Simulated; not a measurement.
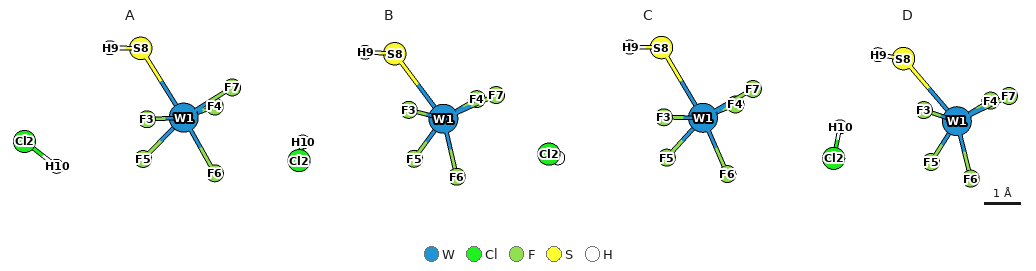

4 geometries from one relaxation of WH₂SClF₅, in shuffled order. A ball-and-stick model, seen face on.

The run was meant to prepare an end point of a later path (reaction) calculation, from a guessed geometry; whether the relaxed structure still is that end point isn't judged here.

The calculation used RHF/def2-SVP. Settings: no spin polarisation; force threshold 0.03 eV/Å; at most 50 steps.

### Order the frames from highest to lowest energy.

D, B, C, A. They are steps 0, 4, 7, 20, at +10.3 kcal/mol, +3.94 kcal/mol, +1.40 kcal/mol relative to the last. The energy falls by 10.3 kcal/mol in 18 accepted moves (20 points after the start). Largest force component: 1.6 eV/Å at the start, 0.012 eV/Å at the end. The line search rejected the trial steps at points 10, 15 of the run, counted from 0. The forces were under the threshold at step 16 (counted from 0), but the run went on from there. The largest move after the best rigid fit is that of H10, 1.12 Å. By element the largest moves are H 1.12 Å, Cl 1.10 Å, F 0.67 Å, S 0.53 Å, W 0.15 Å. Among the contacts that change: W1–S8 2.407 → 2.349 Å, Cl2–H10 1.324 → 1.273 Å, W1–F4 1.834 → 1.819 Å, W1–F5 1.832 → 1.846 Å. Among the angles between lasting bonds that change: F3–W1–F5 118.7° → 91.6°, F6–W1–S8 153.4° → 176.9°, F4–W1–F6 121.2° → 98.6°.

Limits of the set-up: the start holds two separate molecules, 2.6 Å apart at their closest, whose relative position is a soft coordinate and is computed without a dispersion correction; Hartree-Fock leaves out electron correlation.

Timing: the run behind this (10 atoms in its input) took 44 s of wall time on 4 threads of Arm Neoverse V2, with a peak memory of 0.47 GiB. Command: `dft run input.yaml --threads 4 --pin off --max-ram 5120MiB --backend cpu --events-out ev --progress --plain --runs-dir out`. The host was shared, and the program was a development build.
